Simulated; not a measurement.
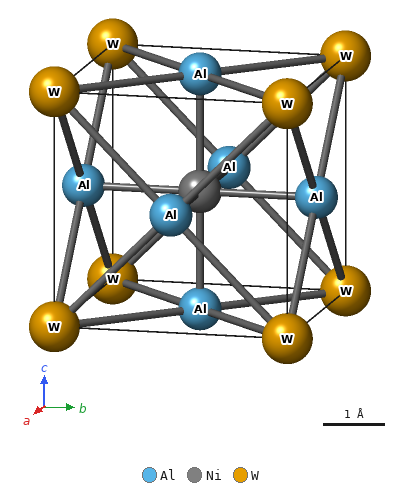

Fig. 1: The structure as given in the input (ball-and-stick view of the cell of the calculation, seen slightly off an axis).

Al3NiW: geometry relaxation (part 1 of 2)

Al3NiW (5 atoms in the cell), computed with DFT PBE, scalar-relativistic, plane waves, PAW, spin-polarised.

The structure was made by a generator, so it may or may not be a known phase.

### Input file
```yaml
crystal:
  lattice:
    - [3.9494276, 0.0, 0.0]
    - [0.0, 3.9494276, 0.0]
    - [0.0, 0.0, 3.9494276]
  atoms:
    - { symbol: Al, position: [0.5, 0.5, 0.0] }
    - { symbol: Al, position: [0.0, 0.5, 0.5] }
    - { symbol: Al, position: [0.5, 0.0, 0.5] }
    - { symbol: Ni, position: [0.5, 0.5, 0.5], spin: 2.0 }
    - { symbol: W, position: [0.0, 0.0, 0.0] }
basis:
  ecutwfc: 420
kpoints:
  mp_grid: { grid: [4, 4, 4] }
hamiltonian:
  xc: pbe
scf:
  occupations: { method: gaussian, width: 0.1 }
  lower_state_search: "off"
output:
  forces: true
  stress: true
  eigenvalues: true
  populations: true
magnetization:
  spin_polarized: true
relax:
  adjacent_minimum: "off"
  f_tol: 0.04
  max_steps: 70
  cell: { stress_tol: 0.4 }
```

Run on 1 thread of Arm Neoverse N1, 24 GiB of memory available, shared host.

Run as:
```bash
dft run input.yaml --threads 1 --pin off --max-ram 2560MiB --backend cpu --events-out ev --progress --plain --runs-dir out
```

### The program's output
```
Engine: dft, aarch64-unknown-linux-gnu
Pseudopotentials: kind: paw
Pseudopotential: Al, paw, valence charge 3, recommended cutoff 420 eV (normal), Al.paw
Pseudopotential: Ni, paw, valence charge 18, recommended cutoff 420 eV (normal), Ni.paw
Pseudopotential: W, paw, valence charge 14, recommended cutoff 420 eV (normal), W.paw
Functional definition: PBE
  parameter kappa = 0.804
  parameter beta = 0.06672455060314922
  exchange = pbe_x(kappa = kappa, mu = beta*pi^2/3)
  correlation = pbe_c(beta = beta)
Crystal: 5 atoms, lattice volume = 61.603 Å³
Basis set: ecut = 420 eV, 1213 PW (Γ), exchange–correlation on 54×54×54 points (8 copies of the dense FFT grid, shifted against one another)
Bands: 27, of which v1, the nominal top of the filled ones, is band 21 counted from 1 (20 counted from 0)
Symmetry: 48 space group operations
Space group: Pm-3m (ITA 221), of the structure as read, at distance tolerance 3.9e-5 Å
Magnetic group: BNS 221.92 (UNI 1594), of the structure as read, at distance tolerance 3.9e-5 Å
k-points: 10 of 64
Non-local potential: Al, projectors of the file, l = 0: 2, l = 1: 2, l = 2: 1
Non-local potential: Ni, projectors of the file, l = 0: 3, l = 1: 2, l = 2: 3, l = 3: 1
Non-local potential: W, projectors of the file, l = 0: 3, l = 1: 2, l = 2: 2, l = 3: 1
PAW form: soft (Blöchl's): semilocal exchange-correlation on the pseudo side does not see the compensation charge
PAW one-centre angular grid: Al, 110 points (default); XC on 64 Gauss nodes
PAW one-centre angular grid: Ni, 590 points (default); XC on 64 Gauss nodes
PAW one-centre angular grid: W, 590 points (default); XC on 64 Gauss nodes
Initial density: superposition of atomic densities (chi_scale 0.1, normalization cell, long waves kept (reshape's long-wave potential 0.00 eV rms))
Starting moments: Σ|m| = 2 μB on 1 of 5 sites
Initial wavefunctions: pseudopotential atomic-orbital guess
Functional: x = pbe(κ = 0.804, μ = 0.2195149727645171), c = pbe(β = 0.06672455060314922)
SCF iter   1: F=—  HF=-17839.708282 eV  |F-HF|=—  |Δ(HF+E_count)|=         —  Δρ=2.26e-1 (↑4.76e-2 ↓2.26e-1)  dr2=5.01e1  dr2_m=6.90e0  M=0.238 μB ∫|m|=0.243 μB  β_m=0.30  ethr=3.10e-3  ⟨swp⟩=6.5  Hψ=2446  notcnv=0
preconditioner: auto → Kerker (q_TF=auto, 2.549 Å⁻¹)  [metal: Δε(μ)=0.030 eV  Ē_g=9.988 eV  σ=0.100 eV  W_gap=0.16  n_scr=18 (ndim 8)  ℏωp=23.7 eV  f_vac=0.000  D(μ)=4.51/eV (n_scr^D=56)]
spin=Collinear: Kerker preconditioning applied to the charge; magnetization (m = ρ↑ − ρ↓) channel mixes plain (no charge-response kernel on spin).
SCF iter   2: F=—  HF=-17832.601071 eV  |F-HF|=—  |Δ(HF+E_count)|=    7.11e0  Δρ=1.16e-1 (↑9.89e-2 ↓1.16e-1)  dr2=7.85e0  dr2_m=5.94e0  M=0.312 μB ∫|m|=0.387 μB  β_m=0.30  ethr=3.10e-3  ⟨swp⟩=3.9  Hψ=1501  notcnv=0  defer=23
SCF iter   3: F=—  HF=-17831.034456 eV  |F-HF|=—  |Δ(HF+E_count)|=    1.57e0  Δρ=1.05e-1 (↑1.01e-1 ↓1.05e-1)  dr2=1.93e0  dr2_m=5.81e0  M=0.199 μB ∫|m|=0.390 μB  β_m=0.30  ethr=3.10e-3  ⟨swp⟩=3.6  Hψ=1025  notcnv=0  defer=23
SCF iter   4: F=—  HF=-17830.485102 eV  |F-HF|=—  |Δ(HF+E_count)|=   5.49e-1  Δρ=1.05e-1 (↑1.05e-1 ↓9.30e-2)  dr2=4.04e-1  dr2_m=5.44e0  M=0.233 μB ∫|m|=0.449 μB  β_m=0.30  ethr=3.10e-3  ⟨swp⟩=2.6  Hψ=963  notcnv=0  defer=21
SCF iter   5: F=—  HF=-17830.824539 eV  |F-HF|=—  |Δ(HF+E_count)|=   3.39e-1  Δρ=8.62e-2 (↑6.45e-2 ↓8.62e-2)  dr2=6.22e-1  dr2_m=3.17e0  M=0.165 μB ∫|m|=0.355 μB  β_m=0.30  ethr=9.85e-4  ⟨swp⟩=3.0  Hψ=1161  notcnv=0  defer=18
Mixer restart at iter 5: flushing history
spin-set hold released at iteration 5 (the charge has settled, or the pull on large starting moments outlasts its swing): the magnetisation degrees of freedom join the quasi-Newton model from the next iteration; the mixer history was flushed
SCF iter   6: F=—  HF=-17830.932867 eV  |F-HF|=—  |Δ(HF+E_count)|=   1.08e-1  Δρ=6.15e-2 (↑6.15e-2 ↓5.04e-2)  dr2=8.18e-2  dr2_m=1.76e0  M=0.084 μB ∫|m|=0.284 μB  β_m=0.64  ethr=9.85e-4  ⟨swp⟩=2.5  Hψ=868  notcnv=0  defer=18
SCF iter   7: F=—  HF=-17831.902617 eV  |F-HF|=—  |Δ(HF+E_count)|=   9.70e-1  Δρ=6.80e-2 (↑3.78e-2 ↓6.80e-2)  dr2=4.48e0  dr2_m=1.33e-1  M=0.005 μB ∫|m|=0.082 μB  β_m=0.48  ethr=2.00e-4  ⟨swp⟩=3.4  Hψ=1465  notcnv=0  defer=18
SCF iter   8: F=—  HF=-17831.155566 eV  |F-HF|=—  |Δ(HF+E_count)|=   7.47e-1  Δρ=3.00e-3 (↑2.02e-3 ↓3.00e-3)  dr2=2.50e-3  dr2_m=3.29e-3  M=-0.026 μB ∫|m|=0.053 μB  β_m=0.56  ethr=2.00e-4  ⟨swp⟩=3.2  Hψ=1489  notcnv=0  defer=14
SCF iter   9: F=—  HF=-17831.156035 eV  |F-HF|=—  |Δ(HF+E_count)|=   4.69e-4  Δρ=7.98e-4 (↑7.22e-4 ↓7.98e-4)  dr2=5.91e-4  dr2_m=1.96e-4  M=-0.025 μB ∫|m|=0.034 μB  β_m=0.71  ethr=6.09e-6  ⟨swp⟩=2.2  Hψ=922  notcnv=0  defer=14
SCF iter  10: F=—  HF=-17831.156271 eV  |F-HF|=—  |Δ(HF+E_count)|=   2.36e-4  Δρ=3.14e-4 (↑1.68e-4 ↓3.14e-4)  dr2=4.40e-5  dr2_m=2.57e-5  M=-0.025 μB ∫|m|=0.029 μB  β_m=0.81  ethr=1.44e-6  ⟨swp⟩=2.0  Hψ=681  notcnv=0  defer=14
SCF iter  11: F=—  HF=-17831.156528 eV  |F-HF|=—  |Δ(HF+E_count)|=   2.57e-4  Δρ=2.05e-4 (↑2.05e-4 ↓1.79e-4)  dr2=4.14e-5  dr2_m=5.70e-6  M=-0.029 μB ∫|m|=0.031 μB  β_m=0.91  ethr=1.07e-7  ⟨swp⟩=2.2  Hψ=849  notcnv=0  defer=14
SCF iter  12: F=—  HF=-17831.156542 eV  |F-HF|=—  |Δ(HF+E_count)|=   1.43e-5  Δρ=1.31e-4 (↑1.24e-4 ↓1.31e-4)  dr2=1.29e-6  dr2_m=8.94e-6  M=-0.037 μB ∫|m|=0.041 μB  β_m=0.95  ethr=1.01e-7  ⟨swp⟩=2.0  Hψ=705  notcnv=0  defer=14
SCF iter  13: F=—  HF=-17831.156557 eV  |F-HF|=—  |Δ(HF+E_count)|=   1.45e-5  Δρ=1.48e-4 (↑1.48e-4 ↓1.48e-4)  dr2=1.11e-6  dr2_m=1.21e-5  M=-0.043 μB ∫|m|=0.048 μB  β_m=0.95  ethr=3.14e-9  ⟨swp⟩=2.0  Hψ=923  notcnv=0  defer=14
SCF iter  14: F=—  HF=-17831.156525 eV  |F-HF|=—  |Δ(HF+E_count)|=   3.20e-5  Δρ=1.05e-4 (↑1.05e-4 ↓1.02e-4)  dr2=2.87e-6  dr2_m=5.23e-6  M=-0.028 μB ∫|m|=0.031 μB  β_m=0.98  ethr=2.71e-9  ⟨swp⟩=3.0  Hψ=1071  notcnv=0  defer=14
SCF iter  15: F=—  HF=-17831.156501 eV  |F-HF|=—  |Δ(HF+E_count)|=   2.34e-5  Δρ=2.54e-5 (↑2.07e-5 ↓2.54e-5)  dr2=1.14e-7  dr2_m=2.70e-7  M=-0.006 μB ∫|m|=0.007 μB  β_m=0.99  ethr=2.71e-9  ⟨swp⟩=3.0  Hψ=1142  notcnv=0  defer=14
iter 16 did not close the SCF: its close was put off for a magnetic moment that had not settled (scf_convergence_deferred on its scf_iter line)
SCF iter  16: F=-17831.156500 eV  HF=-17831.156500 eV  |F-HF|=7.83e-9  |Δ(HF+E_count)|=   1.23e-6  Δρ=5.22e-6 (↑2.01e-6 ↓5.22e-6)  dr2=1.70e-8  dr2_m=2.35e-9  M=-0.000 μB ∫|m|=0.001 μB  β_m=0.99  ethr=2.44e-10  ⟨swp⟩=10.0  Hψ=3091  notcnv=0
iter 17 did not close the SCF: its close was put off for a magnetic moment that had not settled (scf_convergence_deferred on its scf_iter line)
SCF iter  17: F=-17831.156500 eV  HF=-17831.156500 eV  |F-HF|=3.31e-10  |Δ(HF+E_count)|=   8.47e-9  Δρ=7.13e-7 (↑6.43e-7 ↓7.13e-7)  dr2=5.14e-10  dr2_m=4.92e-11  M=-0.000 μB ∫|m|=0.000 μB  β_m=1.00  ethr=4.14e-11  ⟨swp⟩=2.0  Hψ=1630  notcnv=0
SCF iter  18: F=-17831.156500 eV  HF=-17831.156500 eV  |F-HF|=1.09e-11  |Δ(HF+E_count)|=  2.51e-10  Δρ=7.64e-8 (↑6.97e-8 ↓7.64e-8)  dr2=1.06e-11  dr2_m=3.28e-13  M=0.000 μB ∫|m|=0.000 μB  ethr=1.25e-12  ⟨swp⟩=1.0  Hψ=1464  notcnv=0
WARN: the starting moments were not kept: the SCF closed with an absolute magnetisation of 6.7e-6 μB, where they sum to 2 μB in size (1 site). That is at most 0.1 of that sum. Measured as dr2_m measures the in/out step, that magnetisation stands 8.7e-12 eV from none, at or under the dr2_threshold of 1.0e-7 eV: it is no larger than a step whose dr2_m would equal this threshold. The system may hold no moment; this SCF shows only that its start led to no more than that. To try another start: raise the starting moments (crystal.atoms[].spin, magnetization.per_species, magnetization.initial_magnetization, or on a non-collinear deck that types none of these the spinor_matrix: blocks that start its atoms; where the total moment is fixed, keep their sum and leave initial_magnetization as it is; typed ones take the place of any that the run laid by itself, positive ones on a crystal's lanthanoids without a Hubbard term where scf.initial_density.shell_occupations: [] is typed) or, if the notice of its spin-set hold's release reads "site moments contracting" or "site moments show no strong build", lengthen the hold (scf.mixing.spin_hold: { on: { confirm: 4 } }). Each may lead to a state that holds a moment. A second SCF, from the converged charge density, with the starting moments and any scf.initial_density.shell_occupations laid on it anew, would have followed, and was not run: the deck does not ask for one (magnetization.retry_lost_moments is false, the default). To let it run, set magnetization.retry_lost_moments: true and run the deck again, where that key's refused combinations let it; where memory then withholds it, that run's warning says so.
The SCF converged. Along the directions that its mixing steps explored, a Ritz value of the dielectric operator 1 − χ₀K read negative at each of the last 4 readings (its real part and the size of its imaginary part sum to between -0.20 and -0.20).
SCF 1 converged in 18 iterations: F = -17831.156500 eV  dr2 = 1.06e-11
  greatest PAW one-centre occupation: 1.002 electrons in one spin orbital (limit 2), on the Ni atom at site 3 (counted from 0), in its partial waves of l = 1
relax step   1: F+E_penalty+E_count = -17831.15650004 eV  Δ(F+E_penalty+E_count) = +0.000e0 eV  max|allowed force component| = 4.880e-29 eV/Å  Δτ_max = 0.0000 Å  P = +58.503 GPa  Ω = 61.603 Å³  (18 SCF iters, dr2 threshold 1.00e-7 eV, accepted)
Crystal: 5 atoms, lattice volume = 71.059 Å³
Basis set: ecut = 420 eV, 1357 PW (Γ), exchange–correlation on 54×54×54 points (8 copies of the dense FFT grid, shifted against one another)
Initial density: handed on by an earlier stage of this run
Starting moments: Σ|m| = 2 μB on 1 of 5 sites; this step starts from the density that it was given
Initial wavefunctions: those handed on with the density
SCF iter   1: F=—  HF=-17833.630694 eV  |F-HF|=—  |Δ(HF+E_count)|=         —  Δρ=3.53e-2 (↑2.16e-2 ↓3.53e-2)  dr2=2.63e0  dr2_m=6.09e-2  M=-0.015 μB ∫|m|=0.024 μB  β_m=0.30  ethr=3.10e-3  ⟨swp⟩=7.6  Hψ=2651  notcnv=0
preconditioner: auto → Resta (q_TF=auto, 2.489 Å⁻¹)  ε∞=13.2  [insulator: Δε(μ)=0.162 eV  Ē_g=6.313 eV  σ=0.100 eV  W_gap=0.67  n_scr=18 (ndim 8)  ℏωp=22.0 eV  f_vac=0.000  D(μ)=3.41/eV (n_scr^D=26)  ε∞_Penn≈13.2]
spin=Collinear: Resta preconditioning applied to the charge; magnetization (m = ρ↑ − ρ↓) channel mixes plain (no charge-response kernel on spin).
SCF iter   2: F=—  HF=-17833.493485 eV  |F-HF|=—  |Δ(HF+E_count)|=   1.37e-1  Δρ=2.38e-2 (↑2.38e-2 ↓1.48e-2)  dr2=5.07e-1  dr2_m=3.34e-2  M=-0.008 μB ∫|m|=0.014 μB  β_m=0.25  ethr=3.10e-3  ⟨swp⟩=2.9  Hψ=1058  notcnv=0  defer=20
preconditioner: auto → Kerker (q_TF=auto, 2.489 Å⁻¹)  [metal: Δε(μ)=0.017 eV  Ē_g=6.658 eV  σ=0.100 eV  W_gap=0.10  n_scr=18 (ndim 8)  ℏωp=22.0 eV  f_vac=0.000  D(μ)=3.38/eV (n_scr^D=26)]
spin=Collinear: Kerker preconditioning applied to the charge; magnetization (m = ρ↑ − ρ↓) channel mixes plain (no charge-response kernel on spin).
SCF iter   3: F=—  HF=-17833.414658 eV  |F-HF|=—  |Δ(HF+E_count)|=   7.88e-2  Δρ=6.98e-3 (↑6.66e-3 ↓6.98e-3)  dr2=5.24e-2  dr2_m=2.33e-2  M=-0.006 μB ∫|m|=0.013 μB  β_m=0.43  ethr=1.24e-3  ⟨swp⟩=2.6  Hψ=981  notcnv=0  defer=16
SCF iter   4: F=—  HF=-17833.408218 eV  |F-HF|=—  |Δ(HF+E_count)|=   6.44e-3  Δρ=2.71e-3 (↑1.46e-3 ↓2.71e-3)  dr2=1.38e-2  dr2_m=1.63e-3  M=-0.000 μB ∫|m|=0.007 μB  β_m=0.51  ethr=1.28e-4  ⟨swp⟩=2.4  Hψ=882  notcnv=0  defer=14
SCF iter   5: F=—  HF=-17833.405744 eV  |F-HF|=—  |Δ(HF+E_count)|=   2.47e-3  Δρ=6.60e-4 (↑4.37e-4 ↓6.60e-4)  dr2=6.39e-4  dr2_m=3.28e-5  M=0.002 μB ∫|m|=0.004 μB  β_m=0.75  ethr=3.35e-5  ⟨swp⟩=2.1  Hψ=736  notcnv=0  defer=14
SCF iter   6: F=—  HF=-17833.405570 eV  |F-HF|=—  |Δ(HF+E_count)|=   1.74e-4  Δρ=1.87e-4 (↑1.16e-4 ↓1.87e-4)  dr2=5.43e-5  dr2_m=1.37e-6  M=0.002 μB ∫|m|=0.003 μB  β_m=0.73  ethr=1.56e-6  ⟨swp⟩=2.2  Hψ=767  notcnv=0  defer=14
SCF iter   7: F=—  HF=-17833.405582 eV  |F-HF|=—  |Δ(HF+E_count)|=   1.18e-5  Δρ=9.65e-5 (↑9.65e-5 ↓7.80e-5)  dr2=1.40e-5  dr2_m=1.09e-7  M=0.002 μB ∫|m|=0.003 μB  β_m=0.87  ethr=1.32e-7  ⟨swp⟩=2.0  Hψ=834  notcnv=0  defer=14
SCF iter   8: F=—  HF=-17833.405587 eV  |F-HF|=—  |Δ(HF+E_count)|=   4.94e-6  Δρ=2.71e-5 (↑2.71e-5 ↓1.65e-5)  dr2=9.23e-7  dr2_m=2.98e-8  M=0.003 μB ∫|m|=0.003 μB  β_m=0.87  ethr=3.41e-8  ⟨swp⟩=1.4  Hψ=575  notcnv=0  defer=14
SCF iter   9: F=—  HF=-17833.405588 eV  |F-HF|=—  |Δ(HF+E_count)|=   1.08e-6  Δρ=4.11e-6 (↑3.41e-6 ↓4.11e-6)  dr2=1.16e-8  dr2_m=6.47e-9  M=0.003 μB ∫|m|=0.003 μB  β_m=0.93  ethr=2.25e-9  ⟨swp⟩=2.1  Hψ=703  notcnv=0  defer=14
SCF iter  10: F=—  HF=-17833.405588 eV  |F-HF|=—  |Δ(HF+E_count)|=   1.33e-8  Δρ=3.19e-6 (↑3.19e-6 ↓2.90e-6)  dr2=7.79e-10  dr2_m=5.84e-9  M=0.003 μB ∫|m|=0.003 μB  β_m=0.97  ethr=7.80e-12  ⟨swp⟩=8.6  Hψ=2359  notcnv=0
SCF iter  11: F=—  HF=-17833.405588 eV  |F-HF|=—  |Δ(HF+E_count)|=   1.39e-8  Δρ=3.65e-6 (↑3.65e-6 ↓3.18e-6)  dr2=3.30e-9  dr2_m=6.60e-9  M=0.003 μB ∫|m|=0.004 μB  β_m=0.98  ethr=1.90e-12  ⟨swp⟩=4.3  Hψ=1857  notcnv=0
SCF iter  12: F=—  HF=-17833.405588 eV  |F-HF|=—  |Δ(HF+E_count)|=   2.43e-8  Δρ=3.82e-6 (↑3.82e-6 ↓3.25e-6)  dr2=7.68e-10  dr2_m=8.12e-9  M=0.003 μB ∫|m|=0.004 μB  β_m=0.99  ethr=1.90e-12  ⟨swp⟩=2.5  Hψ=2150  notcnv=0
SCF iter  13: F=—  HF=-17833.405588 eV  |F-HF|=—  |Δ(HF+E_count)|=   2.91e-8  Δρ=3.22e-6 (↑3.22e-6 ↓3.02e-6)  dr2=1.04e-10  dr2_m=6.35e-9  M=0.003 μB ∫|m|=0.004 μB  β_m=1.00  ethr=1.87e-12  ⟨swp⟩=4.8  Hψ=1893  notcnv=0
iter 14 did not close the SCF: its close was put off for a magnetic moment that had not settled (scf_convergence_deferred on its scf_iter line)
SCF iter  14: F=-17833.405588 eV  HF=-17833.405588 eV  |F-HF|=1.32e-9  |Δ(HF+E_count)|=   8.10e-8  Δρ=1.61e-6 (↑1.61e-6 ↓1.43e-6)  dr2=7.80e-11  dr2_m=1.50e-9  M=0.001 μB ∫|m|=0.002 μB  β_m=1.00  ethr=1.00e-12  ⟨swp⟩=5.8  Hψ=2350  notcnv=0
SCF iter  15: F=-17833.405588 eV  HF=-17833.405588 eV  |F-HF|=7.28e-12  |Δ(HF+E_count)|=   2.45e-8  Δρ=1.62e-7 (↑1.62e-7 ↓1.06e-7)  dr2=8.42e-12  dr2_m=9.79e-12  M=0.000 μB ∫|m|=0.000 μB  ethr=1.00e-12  ⟨swp⟩=2.7  Hψ=2516  notcnv=0
the starting moments were not kept: the SCF closed with an absolute magnetisation of 1.4e-4 μB, where they sum to 2 μB in size (1 site). That is at most 0.1 of that sum.
The SCF converged. Along the directions that its mixing steps explored, a Ritz value of the dielectric operator 1 − χ₀K read negative at each of the last 4 readings (its real part and the size of its imaginary part sum to between -0.057 and -0.011).
SCF 2 converged in 15 iterations: F = -17833.405588 eV  dr2 = 8.42e-12
relax step   2: F+E_penalty+E_count = -17833.40558807 eV  Δ(F+E_penalty+E_count) = -2.249e0 eV  max|allowed force component| = 9.986e-30 eV/Å  Δτ_max = 0.0000 Å  P = +21.655 GPa  Ω = 71.059 Å³  energy of the carried Pulay correction = -4.932e-3 eV  (15 SCF iters, accepted)
[... from here on the SCF iterations and repeated set-up lines of each step are left out, up to the last step ...]
SCF 3 converged in 16 iterations: F = -17833.972140 eV  dr2 = 1.05e-12
relax step   3: F+E_penalty+E_count = -17833.97214048 eV  Δ(F+E_penalty+E_count) = -5.666e-1 eV  max|allowed force component| = 9.453e-29 eV/Å  Δτ_max = 0.0000 Å  P = +5.470 GPa  Ω = 78.083 Å³  energy of the carried Pulay correction = -8.167e-3 eV  (16 SCF iters, accepted)
SCF 4 converged in 16 iterations: F = -17834.022871 eV  dr2 = 2.09e-11
```

Run time: the PBE cell relaxation behind this (5 atoms in its input) took 58 s (wall time) on one thread of Arm Neoverse N1. The machine was shared with other jobs. The program was a development build.
